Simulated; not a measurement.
# H6N2OSi: molecular dynamics

Purpose: to follow the molecule's vibrations and see whether its bonds hold. The start is relaxed first. Runs: 100 steps of 0.5 fs at constant energy, with velocities drawn for 700 K; 40 steps of 2 fs under a Nosé-Hoover thermostat at 1500 K. SMILES of the start: N[SiH](N)O.

All numbers below are computed with an electronic-structure code (RKS BHLYP/STO-3G).

1 further run of the same task is left out (for a known fault of the program).

## 1. The system as given

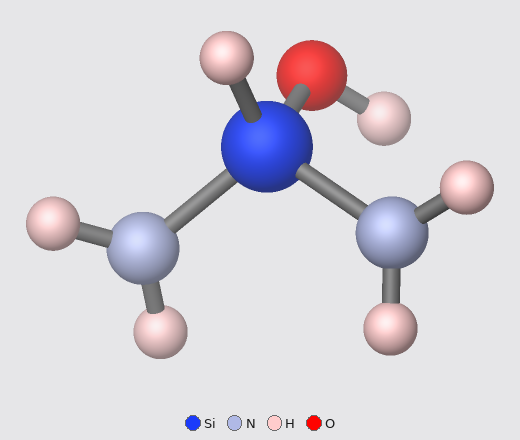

The starting structure, seen from a free direction (silicon blue, nitrogen light blue, hydrogen pink, oxygen red).

Coordinates:

```xyz
10

Si    0.0000    0.0000    0.0000
N     0.0000    0.0000    1.8200
H    -0.8770   -0.2713    2.3500
H     0.8770    0.2713    2.3500
H     1.3768    0.0000   -0.4862
O    -0.7913    1.3709   -0.5594
H    -1.7491    1.1401   -0.7818
N    -0.8572   -1.4851   -0.6061
H    -1.3922   -2.1014    0.0704
H    -0.8219   -1.7344   -1.6357
```

## 2. Preparing the start

Input file input.yaml:

```yaml
crystal:
  periodic: [false, false, false]
  atoms:
    - { symbol: Si, position_ang: [0.0, 0.0, 0.0] }
    - { symbol: "N", position_ang: [0.0, 0.0, 1.82] }
    - { symbol: H, position_ang: [-0.877, -0.2713, 2.35] }
    - { symbol: H, position_ang: [0.877, 0.2713, 2.35] }
    - { symbol: H, position_ang: [1.3768, 0.0, -0.4862] }
    - { symbol: O, position_ang: [-0.7913, 1.3709, -0.5594] }
    - { symbol: H, position_ang: [-1.7491, 1.1401, -0.7818] }
    - { symbol: "N", position_ang: [-0.8572, -1.4851, -0.6061] }
    - { symbol: H, position_ang: [-1.3922, -2.1014, 0.0704] }
    - { symbol: H, position_ang: [-0.8219, -1.7344, -1.6357] }
basis:
  gaussian: { orbitals: STO-3G }
hamiltonian:
  xc: { name: BHLYP }
relax:
  f_tol: 0.02
  max_steps: 40
```

The run is started by

```
dft run input.yaml --threads 1 --pin off --max-ram 2048MiB --backend cpu --events-out ev --progress --plain --runs-dir out
```

The log of the run, shortened:

```text
Warning: RAYON_NUM_THREADS=1 ignored (pool sized by the plan → 1); use --threads N
[...]
Functional definition: BHLYP
[...]
420 factors; integrals over basis functions are off by at most 1.2e-5 eV
[...]
mean field -12840.48133858 eV, -471.8789856021 hartree, gradient 1.3e-5 eV, S^2 0.000000; 0 other end points of the search recorded, 0 dependent functions left out
[...]
reference -12840.48147390 eV, -471.8789905750 hartree; 21, 21 occupied and 9, 9 virtual orbitals, 420 factors
relax step   1: F+E_penalty+E_count = -12840.48133858 eV  Δ(F+E_penalty+E_count) = +0.000e0 eV  max|allowed force component| = 2.534e0 eV/Å  Δτ_max = 0.0000 Å  (21 SCF iters, accepted)
[...]
relax step   4: F+E_penalty+E_count = -12841.24227956 eV  Δ(F+E_penalty+E_count) = -2.174e-2 eV  max|allowed force component| = 3.717e-1 eV/Å  Δτ_max = 0.0498 Å  (24 SCF iters, accepted)
[...]
relax step   7: F+E_penalty+E_count = -12841.31784124 eV  Δ(F+E_penalty+E_count) = -7.088e-2 eV  max|allowed force component| = 2.325e-1 eV/Å  Δτ_max = 0.0980 Å  (24 SCF iters, accepted)
[...]
relax step  10: F+E_penalty+E_count = -12841.32452878 eV  Δ(F+E_penalty+E_count) = -3.505e-4 eV  max|allowed force component| = 3.390e-2 eV/Å  Δτ_max = 0.0157 Å  (25 SCF iters, accepted)
[...]
relax step  11: F+E_penalty+E_count = -12841.32466047 eV  Δ(F+E_penalty+E_count) = -1.317e-4 eV  max|allowed force component| = 4.533e-2 eV/Å  Δτ_max = 0.0360 Å  (25 SCF iters, accepted)
[...]
relax step  12: F+E_penalty+E_count = -12841.32485807 eV  Δ(F+E_penalty+E_count) = -1.976e-4 eV  max|allowed force component| = 1.006e-2 eV/Å  Δτ_max = 0.0065 Å  (20 SCF iters, accepted)
420 factors; integrals over basis functions are off by at most 2.3e-5 eV
[...]
mean field -12841.32485807 eV, -471.9099843714 hartree, gradient 1.2e-5 eV, S^2 0.000000; 1 other end points of the search recorded, 0 dependent functions left out
[...]
reference -12841.32498709 eV, -471.9099891129 hartree; 21, 21 occupied and 9, 9 virtual orbitals, 420 factors
Total energy: -12841.32498709 eV, -471.9099891129 hartree
Atom 0 at    -0.025130    -0.083194     0.001888 Å, force     0.007629    -0.001343    -0.000442 eV/Å
Atom 1 at    -0.005414    -0.221529     1.729005 Å, force    -0.007146     0.010061     0.007153 eV/Å
Atom 2 at    -0.921018    -0.140810     2.196300 Å, force     0.002387    -0.003796     0.000077 eV/Å
Atom 3 at     0.640472     0.415657     2.217964 Å, force     0.003112    -0.004425    -0.002578 eV/Å
Atom 4 at     1.339792    -0.087684    -0.440309 Å, force    -0.002864    -0.000158     0.000763 eV/Å
Atom 5 at    -0.669906     1.340321    -0.621014 Å, force    -0.001347    -0.003005    -0.001768 eV/Å
Atom 6 at    -1.664764     1.258475    -0.527689 Å, force    -0.000989     0.001369     0.000066 eV/Å
Atom 7 at    -1.043026    -1.388752    -0.528892 Å, force    -0.002422     0.003292    -0.007834 eV/Å
Atom 8 at    -0.933891    -2.256383     0.017665 Å, force     0.001943    -0.002834     0.001638 eV/Å
Atom 9 at    -0.952013    -1.646002    -1.523717 Å, force    -0.000305     0.000837     0.002924 eV/Å
Dipole moment:    -0.026874    -0.089037     0.059346 e Å
```

It took 15 s on 1 thread of Intel Xeon Platinum 8488C (Sapphire Rapids), shared host; peak memory 0.14 GiB.

Relaxation path:

| step | energy from step 1 (eV) | largest force component (eV/Å) |
| --- | --- | --- |
| 1 | 0.0000 | 2.5337 |
| 2 | -0.6419 | 1.3562 |
| 3 | -0.7392 | 0.4726 |
| 4 | -0.7609 | 0.3717 |
| 5 | -0.7656 | 1.7002 |
| 6x | -0.7118 | 1.2368 |
| 7 | -0.8365 | 0.2325 |
| 8 | -0.8416 | 0.1206 |
| 9 | -0.8428 | 0.0651 |
| 10 | -0.8432 | 0.0339 |
| 11 | -0.8433 | 0.0453 |
| 12 | -0.8435 | 0.0101 |

Step 1 is the start. 1 step was tried and not accepted (marked x).

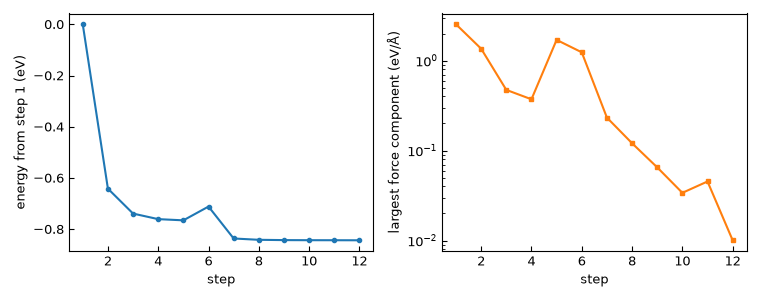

How energy and force went from step to step.

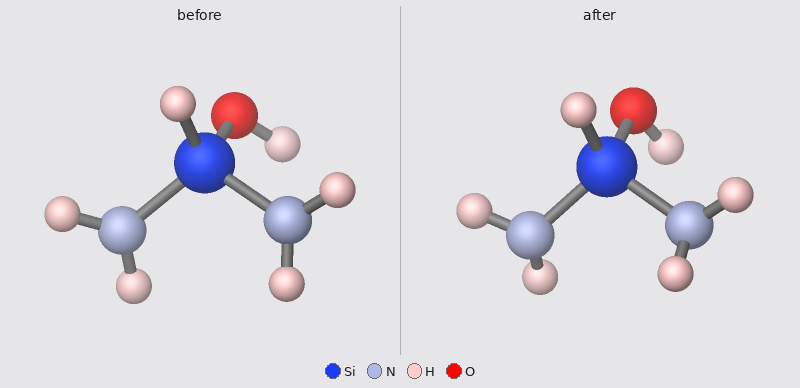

Before and after, at one scale.

After: Bond lengths: Si1–N2 1.733 Å, N2–H3 1.031 Å, N2–H4 1.031 Å, Si1–H5 1.435 Å, Si1–O6 1.682 Å, O6–H7 1.003 Å, Si1–N8 1.738 Å, N8–H9 1.031 Å, N8–H10 1.032 Å. Angles: Si1–N2–H3 115.8°, Si1–N2–H4 115.5°, H3–N2–H4 107.0°, N2–Si1–H5 107.2°, N2–Si1–O6 116.2°, N2–Si1–N8 104.5°, H5–Si1–O6 104.7°, H5–Si1–N8 117.4°, O6–Si1–N8 107.3°, Si1–O6–H7 106.1°, Si1–N8–H9 114.1°, Si1–N8–H10 115.5°, H9–N8–H10 107.0°.

## 3. Run 1

100 steps of 0.5 fs at constant energy, with velocities drawn for 700 K, from the relaxed start.

Input file input.yaml:

```yaml
crystal:
  periodic: [false, false, false]
  atoms:
    - { symbol: Si, position_ang: [-0.02513, -0.083194, 0.001888] }
    - { symbol: "N", position_ang: [-0.005414, -0.221529, 1.729005] }
    - { symbol: H, position_ang: [-0.921018, -0.14081, 2.1963] }
    - { symbol: H, position_ang: [0.640472, 0.415657, 2.217964] }
    - { symbol: H, position_ang: [1.339792, -0.087684, -0.440309] }
    - { symbol: O, position_ang: [-0.669906, 1.340321, -0.621014] }
    - { symbol: H, position_ang: [-1.664764, 1.258475, -0.527689] }
    - { symbol: "N", position_ang: [-1.043026, -1.388752, -0.528892] }
    - { symbol: H, position_ang: [-0.933891, -2.256383, 0.017665] }
    - { symbol: H, position_ang: [-0.952013, -1.646002, -1.523717] }
basis:
  gaussian: { orbitals: STO-3G }
hamiltonian:
  xc: { name: BHLYP }
md:
  timestep: 0.5
  n_steps: 100
  ensemble: nve
  temperature: 700.0
  initial_velocities: maxwell_boltzmann
  seed: 737519
```

The run is started by

```
dft run input.yaml --threads 1 --pin off --max-ram 2048MiB --backend cpu --events-out ev --progress --plain --runs-dir out
```

The log of the run, shortened:

```text
Warning: RAYON_NUM_THREADS=1 ignored (pool sized by the plan → 1); use --threads N
[...]
[... 1 set-up line as earlier in the session ...]
[...]
425 factors; integrals over basis functions are off by at most 1.2e-5 eV
[...]
mean field -12841.32487995 eV, -471.9099851755 hartree, gradient 1.8e-5 eV, S^2 0.000000; 0 other end points of the search recorded, 0 dependent functions left out
[...]
reference -12841.32500882 eV, -471.9099899114 hartree; 21, 21 occupied and 9, 9 virtual orbitals, 425 factors
md step     0: t =     0.00 fs  T =   700.0 K  F+E_penalty+E_count = -12841.32487995 eV  E_kin = 0.723856 eV  conserved = -12840.60102396 eV  (21 SCF iters)
[...]
md step    12: t =     6.00 fs  T =   215.6 K  F+E_penalty+E_count = -12840.82046798 eV  E_kin = 0.222995 eV  conserved = -12840.59747341 eV  (26 SCF iters)
[...]
md step    24: t =    12.00 fs  T =   352.3 K  F+E_penalty+E_count = -12840.96435346 eV  E_kin = 0.364266 eV  conserved = -12840.60008796 eV  (26 SCF iters)
[...]
md step    36: t =    18.00 fs  T =   479.5 K  F+E_penalty+E_count = -12841.09452299 eV  E_kin = 0.495871 eV  conserved = -12840.59865210 eV  (26 SCF iters)
[...]
md step    48: t =    24.00 fs  T =   170.2 K  F+E_penalty+E_count = -12840.77498635 eV  E_kin = 0.176025 eV  conserved = -12840.59896181 eV  (26 SCF iters)
md step    49: t =    24.50 fs  T =   180.1 K  F+E_penalty+E_count = -12840.78588386 eV  E_kin = 0.186211 eV  conserved = -12840.59967267 eV  (21 SCF iters)
```

## 4. The output, continued: dynamics from the start

The log, continued, shortened:

```text
md step    50: t =    25.00 fs  T =   181.2 K  F+E_penalty+E_count = -12840.78722832 eV  E_kin = 0.187328 eV  conserved = -12840.59990003 eV  (26 SCF iters)
[...]
md step    62: t =    31.00 fs  T =   294.8 K  F+E_penalty+E_count = -12840.90270117 eV  E_kin = 0.304832 eV  conserved = -12840.59786870 eV  (26 SCF iters)
[...]
md step    74: t =    37.00 fs  T =   481.0 K  F+E_penalty+E_count = -12841.09755306 eV  E_kin = 0.497377 eV  conserved = -12840.60017575 eV  (26 SCF iters)
[...]
md step    86: t =    43.00 fs  T =   194.3 K  F+E_penalty+E_count = -12840.79929468 eV  E_kin = 0.200961 eV  conserved = -12840.59833348 eV  (26 SCF iters)
[...]
md step    98: t =    49.00 fs  T =   304.4 K  F+E_penalty+E_count = -12840.91394942 eV  E_kin = 0.314755 eV  conserved = -12840.59919417 eV  (26 SCF iters)
[...]
Atom 0 at    -0.010092    -0.096912    -0.020893 Å, force    -0.128249    -0.203141    -0.066427 eV/Å
Atom 1 at    -0.019907    -0.194802     1.701528 Å, force     0.500924     1.577094     0.919014 eV/Å
Atom 2 at    -0.812860    -0.637608     2.200182 Å, force    -0.021417     0.093486    -0.543221 eV/Å
Atom 3 at     0.026919     0.799116     2.040197 Å, force     0.058840    -0.923738     0.466166 eV/Å
Atom 4 at     1.319650    -0.273363    -0.526966 Å, force     0.080060     0.423093    -0.056505 eV/Å
Atom 5 at    -0.654809     1.335548    -0.600069 Å, force    -0.000328     0.397484     0.087400 eV/Å
Atom 6 at    -1.555141     1.387578    -0.151873 Å, force     0.125055     0.084592    -0.240528 eV/Å
Atom 7 at    -1.063663    -1.380681    -0.487477 Å, force     0.003222    -0.645593     0.449845 eV/Å
Atom 8 at    -0.657753    -2.217795    -0.013168 Å, force    -0.523008    -0.257620    -0.564830 eV/Å
Atom 9 at    -0.982681    -1.540236    -1.499557 Å, force    -0.095099    -0.545656    -0.450915 eV/Å
Dipole moment:    -0.048489    -0.059006     0.033014 e Å
```

Run time: 1.9 min. Hardware: 1 thread of Intel Xeon Platinum 8488C (Sapphire Rapids), shared host; peak memory 0.11 GiB.

## 5. The trajectory

One step in 8; energies are changes from step 0:

| time (fs) | T (K) | potential energy change (meV/atom) | total energy change (meV/atom) |
| --- | --- | --- | --- |
| 0.0 | 700 | 0.0 | 0.00 |
| 4.0 | 444 | 26.5 | 0.08 |
| 8.0 | 214 | 50.4 | 0.12 |
| 12.0 | 352 | 36.1 | 0.09 |
| 16.0 | 556 | 15.0 | 0.06 |
| 20.0 | 403 | 30.8 | 0.12 |
| 24.0 | 170 | 55.0 | 0.21 |
| 28.0 | 204 | 51.5 | 0.20 |
| 32.0 | 368 | 34.6 | 0.22 |
| 36.0 | 474 | 23.6 | 0.20 |
| 40.0 | 299 | 41.7 | 0.27 |
| 44.0 | 175 | 54.6 | 0.28 |
| 48.0 | 222 | 49.8 | 0.31 |
| 50.0 | 381 | 33.1 | 0.09 |

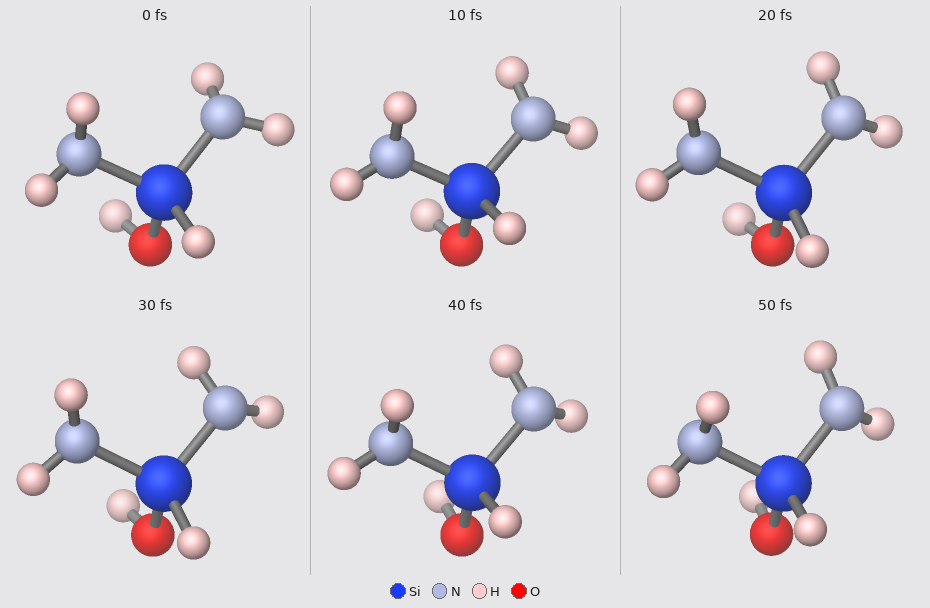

Six frames of the run, seen from a free direction. Sticks join atoms within a bonding distance in each frame.

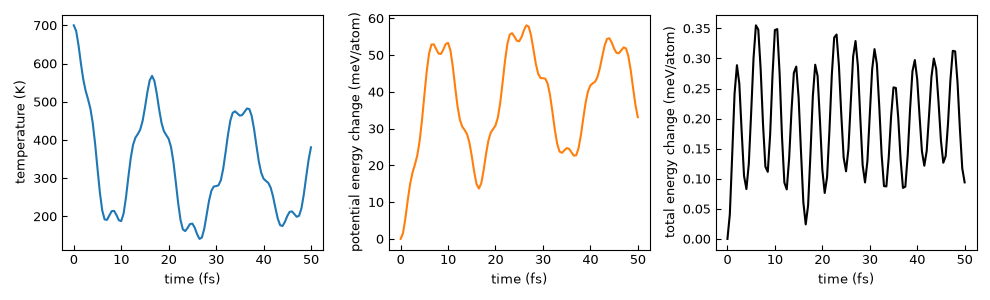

Time series of the run, each on its own scale.

## 6. Positions and forces

Positions (Å) and forces (eV/Å):

```xyz
10
time_fs=6.0 T=216 dE=0.5044
Si   -0.057   -0.112   -0.004    3.185    2.878    0.452
N     0.013   -0.209    1.708    0.354    0.823    1.289
H    -0.899   -0.310    2.158   -0.496    0.080    0.540
H     0.521    0.578    2.212   -0.729   -1.192   -0.895
H     1.354   -0.279   -0.261   -0.207    0.640   -0.758
O    -0.663    1.351   -0.613   -0.908   -0.448    0.131
H    -1.677    1.230   -0.499    1.112    0.284   -0.218
N    -0.992   -1.342   -0.521   -2.396   -2.942   -2.322
H    -0.884   -2.163    0.047   -0.171   -1.165    0.846
H    -1.093   -1.699   -1.500    0.256    1.042    0.936
10
time_fs=12.5 T=387 dE=0.3240
Si   -0.054   -0.108   -0.005    1.601    1.520   -0.011
N     0.012   -0.200    1.709   -0.281    0.020    0.736
H    -0.861   -0.448    2.198   -0.086    0.176    0.052
H     0.366    0.675    2.131   -0.019   -0.217    0.179
H     1.330   -0.259   -0.334    0.137    0.605   -0.561
O    -0.653    1.353   -0.604    0.119   -0.166   -0.069
H    -1.651    1.268   -0.509    0.059    0.083   -0.029
N    -0.989   -1.371   -0.525   -1.318   -1.073   -0.342
H    -0.939   -2.170    0.109   -0.408   -0.643   -0.668
H    -1.199   -1.572   -1.514    0.195   -0.305    0.713
10
time_fs=19.0 T=423 dE=0.2891
Si   -0.027   -0.085   -0.006   -0.484   -1.472   -0.664
N     0.002   -0.190    1.728   -0.461   -1.151   -0.293
H    -0.840   -0.526    2.244    0.375    0.095   -0.733
H     0.227    0.704    2.125    0.559    1.368    0.953
H     1.303   -0.022   -0.593   -0.290   -0.235    0.563
O    -0.641    1.352   -0.597    0.894    0.187   -0.241
H    -1.619    1.336   -0.525   -1.255   -0.048    0.210
N    -1.020   -1.432   -0.525    0.307   -0.069    1.659
H    -1.127   -2.354   -0.037    0.461    1.341   -0.266
H    -1.265   -1.553   -1.491   -0.104   -0.017   -1.188
10
time_fs=25.0 T=181 dE=0.5377
Si   -0.008   -0.079   -0.014   -1.986   -1.778    0.071
N     0.000   -0.175    1.748    0.282    0.175   -0.477
H    -0.853   -0.605    2.156    0.248    0.242   -0.220
H     0.153    0.738    2.226   -0.092   -0.455   -0.200
H     1.236    0.130   -0.684    0.677   -0.825    0.471
O    -0.635    1.355   -0.594   -0.756    0.257   -0.191
H    -1.631    1.381   -0.495    0.026   -0.100    0.192
N    -1.047   -1.472   -0.521    0.959    1.895    0.437
H    -1.196   -2.411   -0.126    0.641    0.528    0.515
H    -1.275   -1.521   -1.510    0.003    0.059   -0.599
10
time_fs=31.0 T=295 dE=0.4222
Si   -0.009   -0.094   -0.021   -0.656   -0.401    0.275
N     0.007   -0.162    1.750    0.676    0.658   -0.563
H    -0.845   -0.642    2.033   -0.718   -0.273    0.728
H     0.072    0.729    2.319   -0.087   -0.999   -1.095
H     1.319    0.023   -0.601   -0.323   -0.498    0.359
O    -0.642    1.364   -0.596   -1.313   -0.110    0.051
H    -1.647    1.392   -0.398    1.163   -0.196   -0.113
N    -1.052   -1.463   -0.518    0.814    3.429   -1.289
H    -1.076   -2.357   -0.057    0.215   -0.967    0.176
H    -1.246   -1.485   -1.554    0.229   -0.641    1.472
10
time_fs=37.5 T=463 dE=0.2459
Si   -0.021   -0.113   -0.025    0.606    1.485    0.465
N     0.011   -0.165    1.729   -0.645   -0.945   -0.185
H    -0.841   -0.651    2.054   -0.081   -0.174    0.272
H    -0.003    0.720    2.246    0.254    0.609   -0.170
H     1.350   -0.262   -0.412    0.026    0.381   -0.491
O    -0.656    1.367   -0.600    0.357   -0.663    0.085
H    -1.608    1.357   -0.269    0.080    0.032   -0.106
N    -1.036   -1.393   -0.508   -0.922   -1.307   -0.904
H    -0.851   -2.289   -0.042    0.001   -0.129    0.277
H    -1.196   -1.641   -1.511    0.323    0.711    0.756
10
time_fs=44.0 T=175 dE=0.5458
Si   -0.023   -0.114   -0.024    1.474    1.433    0.068
N    -0.003   -0.184    1.708   -0.772   -1.118    0.397
H    -0.820   -0.669    2.164    0.624    0.561   -0.574
H     0.000    0.767    2.054    0.046    1.033    1.003
H     1.345   -0.406   -0.382   -0.136    0.822   -0.505
O    -0.662    1.355   -0.602    1.615   -0.466   -0.237
H    -1.554    1.337   -0.181   -1.181    0.252    0.293
N    -1.037   -1.356   -0.497   -0.744   -2.845    1.398
H    -0.651   -2.203   -0.001   -0.881    0.345   -0.517
H    -1.088   -1.634   -1.465   -0.043   -0.019   -1.326
10
time_fs=50.0 T=381 dE=0.3310
Si   -0.010   -0.097   -0.021   -0.128   -0.203   -0.066
N    -0.020   -0.195    1.702    0.501    1.577    0.919
H    -0.813   -0.638    2.200   -0.021    0.093   -0.543
H     0.027    0.799    2.040    0.059   -0.924    0.466
H     1.320   -0.273   -0.527    0.080    0.423   -0.057
O    -0.655    1.335   -0.600    0.000    0.398    0.087
H    -1.555    1.388   -0.152    0.125    0.085   -0.240
N    -1.064   -1.381   -0.487    0.003   -0.646    0.450
H    -0.658   -2.218   -0.013   -0.523   -0.258   -0.565
H    -0.983   -1.540   -1.500   -0.095   -0.546   -0.451
```

Reading of run 1. The temperature starts at 700 K and averages 298 K in the second half, where it ranges from 141 to 482 K. About half is expected from a start at a minimum: kinetic energy passes into potential energy until both shares match. The total energy strays from its start by at most 0.36 meV/atom, 1.0 % of the mean kinetic energy, which is good for a step of 0.5 fs. No bond forms or breaks.

## 7. Run 2

40 steps of 2 fs under a Nosé-Hoover thermostat at 1500 K, from the relaxed start.

Edit input.yaml of step 3 so:

```diff
@@ -18,7 +18,7 @@
 md:
-  timestep: 0.5
-  n_steps: 100
-  ensemble: nve
-  temperature: 700.0
+  timestep: 2.0
+  n_steps: 40
+  ensemble: nvt_nose_hoover
+  temperature: 1500.0
   initial_velocities: maxwell_boltzmann
-  seed: 737519
+  seed: 408422
```

The run is started by

```
dft run input.yaml --threads 1 --pin off --max-ram 2048MiB --backend cpu --events-out ev --progress --plain --runs-dir out
```

The log of the run, shortened:

```text
Warning: RAYON_NUM_THREADS=1 ignored (pool sized by the plan → 1); use --threads N
[...]
[... 1 set-up line as earlier in the session ...]
[...]
425 factors; integrals over basis functions are off by at most 1.2e-5 eV
[...]
mean field -12841.32487995 eV, -471.9099851755 hartree, gradient 1.8e-5 eV, S^2 0.000000; 0 other end points of the search recorded, 0 dependent functions left out
[...]
reference -12841.32500882 eV, -471.9099899114 hartree; 21, 21 occupied and 9, 9 virtual orbitals, 425 factors
md step     0: t =     0.00 fs  T =  1500.0 K  F+E_penalty+E_count = -12841.32487995 eV  E_kin = 1.551120 eV  conserved = -12839.77375996 eV  (21 SCF iters)
[...]
md step    10: t =    20.00 fs  T =  4585.8 K  F+E_penalty+E_count = -12837.26020345 eV  E_kin = 4.742048 eV  conserved = -12832.53110887 eV  (55 SCF iters)
[...]
Total energy: -12822.13183929 eV, -471.2046539406 hartree
Atom 0 at    -0.271465    -0.292036    -0.149887 Å, force    -0.981103    -0.767473    -1.127124 eV/Å
Atom 1 at    -0.132220    -0.357659     1.520783 Å, force    -0.137687     0.940667     1.914114 eV/Å
Atom 2 at    -0.493091    -1.073304     2.128633 Å, force    -0.304979    -0.916478     0.263868 eV/Å
Atom 3 at     0.083950     0.466152     2.109960 Å, force    -0.210732    -0.282964    -0.740567 eV/Å
Atom 4 at     0.853778    -0.990174    -0.613067 Å, force     1.056732     0.022650    -0.750058 eV/Å
Atom 5 at    -0.568617     1.324932    -0.524843 Å, force     1.672860     0.049437    -2.186737 eV/Å
Atom 6 at    -1.263184     1.625067     0.078682 Å, force    -1.466911     0.554942     1.387973 eV/Å
Atom 7 at    -1.619147    -0.524740    -1.338353 Å, force     0.371821     0.399210     1.238541 eV/Å
Atom 8 at     9.247392    -0.091196    18.500551 Å, force    -0.001447    -0.001786    -0.006164 eV/Å
Atom 9 at     4.103241    -6.444796    -3.420655 Å, force     0.001445     0.001794     0.006153 eV/Å
Dipole moment:    -0.007235    -0.054409     0.545113 e Å
```

Run time: 55 s. Hardware: 1 thread of Intel Xeon Platinum 8488C (Sapphire Rapids), shared host; peak memory 0.11 GiB.

(Part 1 of 2 ends here.)
